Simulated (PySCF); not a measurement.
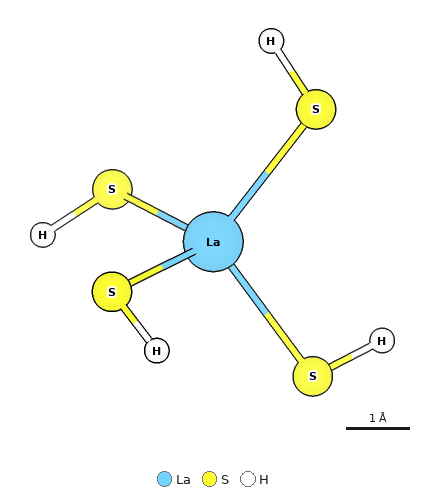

**Figure 1.** The input geometry (ball-and-stick view, seen at a tilt). Sticks mark near contacts. Bond lengths as drawn: H–S 1.34 Å and La–S 2.81 Å.

**Single-point calculation, with input and output: LaH4S4 (charge −1)**

- system: LaH4S4, charge −1
- method: RKS PBE0, La lcecp-1-SVP with ECP46, S def2-SVP, H def2-SVP; non-relativistic Hamiltonian with a scalar-relativistic core potential; density fitting (PySCF 2.14.0)

Input
```python
mol = gto.M(atom='''
La     0.00000     0.00000     0.00000
S      1.62350     1.62350     1.62350
H      2.73330     0.89480     1.81400
S     -1.62350    -1.62350     1.62350
H     -2.73330    -0.89480     1.81400
S      1.62350    -1.62350    -1.62350
H      0.89480    -2.73330    -1.81400
S     -1.62350     1.62350    -1.62350
H     -0.89480     2.73330    -1.81400''',
    basis={'La': 'lcecp-1-SVP', 'S': 'def2-SVP', 'H': 'def2-SVP'},
    ecp={'La': 'lcecp-1-SVP'},
    charge=-1, spin=0)
mf = dft.RKS(mol, xc='PBE0')
mf.grids.atom_grid = (50, 194)  # f atoms: at least (60, 302), unpruned
mf = mf.density_fit()  # La AutoAux, S def2-universal-JKFIT, H def2-universal-JKFIT
mf.conv_tol = 1e-08; mf.max_cycle = 55
mf.kernel(dm0)
```

The script is an equivalent of the set-up of the self-consistent field. The run itself was carried out by a driver, which started from the orbitals of the step before it where there was one and computed the further properties.

Run on 2 threads of AMD EPYC (Zen 3), 32 GiB of memory available, shared host.

Command:
```bash
OMP_NUM_THREADS=2 python <driver script>
```

Output
```
init E= -1653.18751133978
  HOMO = -0.0412157171855748  LUMO = 0.0816466980901183  gap/eV = 3.34326
cycle= 1 E= -1625.67024544927  delta_E= 27.5  |g|= 1.38  |ddm|= 3.96
  HOMO = -0.189229267402148  LUMO = 0.0924983037769367  gap/eV = 7.66620
cycle= 2 E= -1625.69352994696  delta_E= -0.0233  |g|= 0.962  |ddm|= 2.95
  HOMO = -0.0992111963177767  LUMO = 0.0565797505723964  gap/eV = 4.23929
cycle= 3 E= -1625.95685704956  delta_E= -0.263  |g|= 0.304  |ddm|= 1.95
  HOMO = -0.102656135219167  LUMO = 0.0991600439244204  gap/eV = 5.49170
cycle= 4 E= -1625.99136777026  delta_E= -0.0345  |g|= 0.0583  |ddm|= 0.598
  HOMO = -0.109638760399462  LUMO = 0.0866333102386973  gap/eV = 5.34084
cycle= 5 E= -1625.99270208004  delta_E= -0.00133  |g|= 0.00967  |ddm|= 0.121
  HOMO = -0.108826587572974  LUMO = 0.0873232970433762  gap/eV = 5.33751
cycle= 6 E= -1625.9927333145  delta_E= -3.12e-05  |g|= 0.00229  |ddm|= 0.0154
  HOMO = -0.108754201042923  LUMO = 0.0875029523202137  gap/eV = 5.34043
cycle= 7 E= -1625.99273510475  delta_E= -1.79e-06  |g|= 0.000289  |ddm|= 0.00279
  HOMO = -0.108745949095889  LUMO = 0.0875260418192489  gap/eV = 5.34083
cycle= 8 E= -1625.99273513254  delta_E= -2.78e-08  |g|= 8.87e-05  |ddm|= 0.000402
  HOMO = -0.108744872156495  LUMO = 0.0875150306127841  gap/eV = 5.34050
cycle= 9 E= -1625.99273513622  delta_E= -3.68e-09  |g|= 1.1e-05  |ddm|= 0.000216
  HOMO = -0.108745384016936  LUMO = 0.0875121741437629  gap/eV = 5.34044
Extra cycle  E= -1625.99273513624  delta_E= -2.21e-11  |g|= 1.14e-05  |ddm|= 3.7e-05
converged SCF energy = -1625.99273513624
```

Results in brief

| quantity | value |
| --- | --- |
| outcome | converged |
| total energy | −1625.992735 hartree |
| HOMO | −2.96 eV |
| LUMO | 2.38 eV |
| wall time | 5.4 s (CPU time 11 s) |
| peak memory | 0.69 GiB |
